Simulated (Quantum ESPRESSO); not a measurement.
# Band gap under strain: honeycomb CdO monolayer

Runs of a honeycomb CdO monolayer, by PBE in Quantum ESPRESSO; each point is a run of its own.

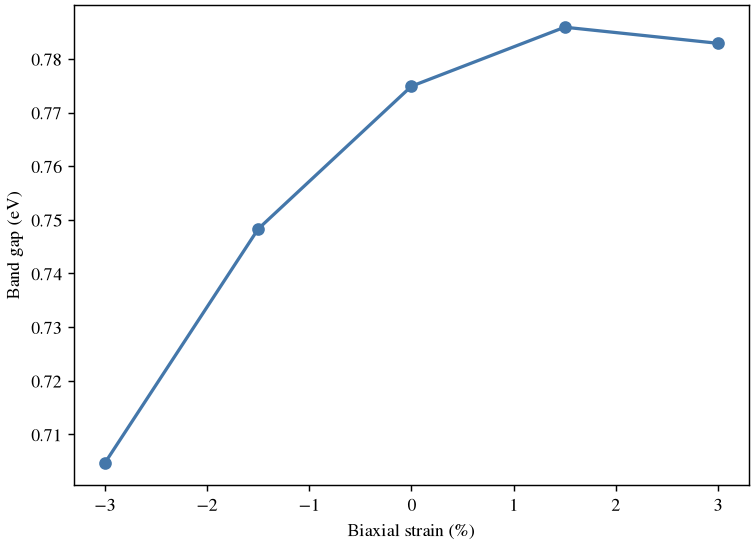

The gap is 0.77 eV in the starting cell, from which the strain counts, 0.70 eV at −3 % and 0.78 eV at +3 %. It is widest at 1.5 %. The gaps are taken between the mesh's k-points, so a finer mesh can make them a little smaller.

Values given without a source come from calculations.

Measured cost: 98 s on 2 MPI ranks of Intel Xeon 6975P-C (Granite Rapids), shared host (Quantum ESPRESSO, whole script of 5 runs, PBE, CdO, k-mesh 12×12×1, cutoff 40 Ry).

[This study's Quantum ESPRESSO runs used version 7.5.]
